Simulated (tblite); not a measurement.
Relaxed scan, with input and output: C3H11BO3Si

The run: relaxed scan of C3H11BO3Si. Method and program: GFN2-xTB relaxed scan under a harmonic restraint, gas phase (tblite 0.8.0).

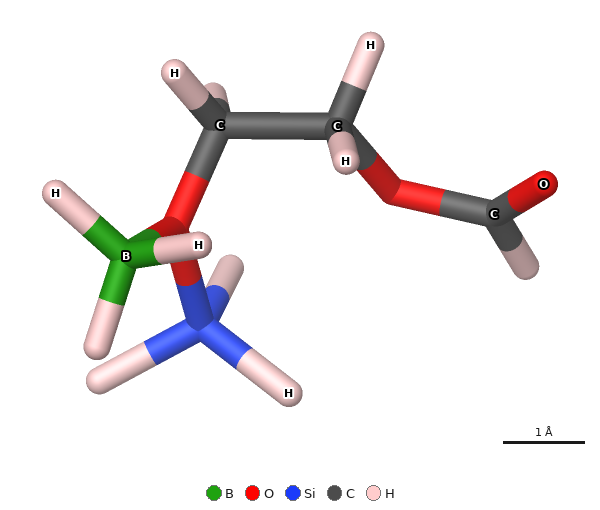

**Figure 1.** The structure as given in the input (stick view, seen at a tilt).

**Summary**

- outcome: converged
- hardware: 1 CPU thread, shared host
- wall time: 1.2 s
- peak memory: 0.19 GiB

**Input file**
```
{"job": {"xc": "GFN2-xTB", "basis": "xTB", "coordinate": [["t", [3, 0, 2, 1], 0.3333333333333333], ["t", [0, 2, 3, 1], 0.3333333333333333], ["t", [2, 3, 0, 1], 0.3333333333333333]], "kind": "drive"}, "charge": 0, "multiplicity": 1}
B     -1.754196     1.512642     0.127713
O     -1.159991     0.017079    -0.207185
Si    -1.246299    -1.198743     0.927118
C     -0.253095     0.004055    -1.276389
C      1.165737     0.280807    -0.801936
O      1.538424    -0.797799     0.059132
C      2.679571    -0.668029     0.720900
O      3.438580     0.248326     0.645762
H     -0.807478     2.202077     0.337516
H     -2.356114     1.813438    -0.851590
H     -2.431409     1.350473     1.086467
H     -0.426309    -0.891031     2.094068
H     -0.765947    -2.377916     0.207194
H     -2.671953    -1.285052     1.204678
H     -0.560708     0.776996    -1.984102
H     -0.283398    -0.976985    -1.762062
H      1.860030     0.335606    -1.645965
H      1.203684     1.221700    -0.244241
H      2.821071    -1.558392     1.355460
```

The first line tells a small driver script what to run in tblite; the rest is the geometry in Å.

Run as:
```bash
OMP_NUM_THREADS=1 python <driver script> task.json out
```

**The program's output**
```
point  coordinate     E/eV
  0     -8.900     -741.36763
  1     -6.100     -741.36253
  2     -3.300     -741.35529
  3     -0.600     -741.34479
  4      2.300     -741.33395
  5      5.100     -741.32186
  6      7.800     -741.30758
  7     10.700     -741.29195
```

Hardware used: one thread of Intel Xeon Platinum 8488C. The machine was shared with other jobs.
